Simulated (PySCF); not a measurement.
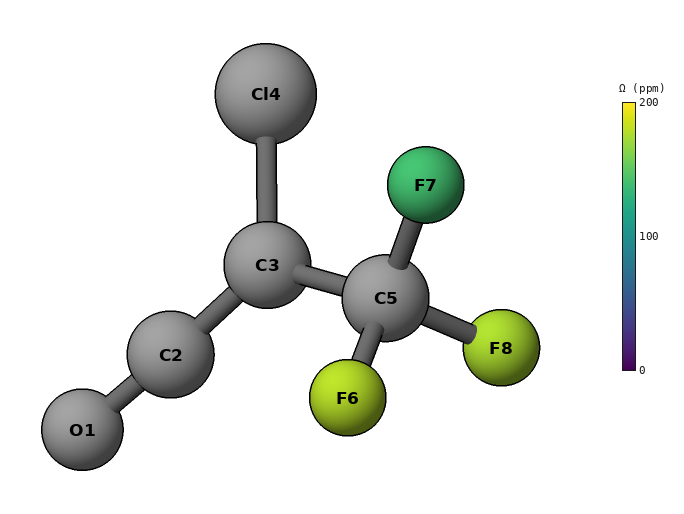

The F atoms are coloured by the span of their shielding tensor. Geometry: an image of a reaction path computed with GFN2-xTB, not a minimum. Level of theory: GIAO PBE0/pcSseg-1 NMR shielding, non-relativistic, gas phase (PySCF 2.14.0). Principal shieldings σ11 ≤ σ22 ≤ σ33, span Ω = σ33 − σ11, skew κ = 3(σiso − σ22)/Ω.

Give the shielding tensors of the F atoms.

| atom | σ11 | σ22 | σ33 | σiso | Ω | κ |
| --- | --- | --- | --- | --- | --- | --- |
| F6 | 169.1 | 227.2 | 347.9 | 248.1 | 178.8 | 0.35 |
| F7 | 171.6 | 235.4 | 311.7 | 239.6 | 140.2 | 0.09 |
| F8 | 151.5 | 205.4 | 326.8 | 227.9 | 175.3 | 0.39 |

Shieldings and span in ppm.

Timing: the PBE0/pcSseg-1 NMR shielding run behind this (8 atoms in its input) took 35 s of wall time on one thread (processor not recorded).
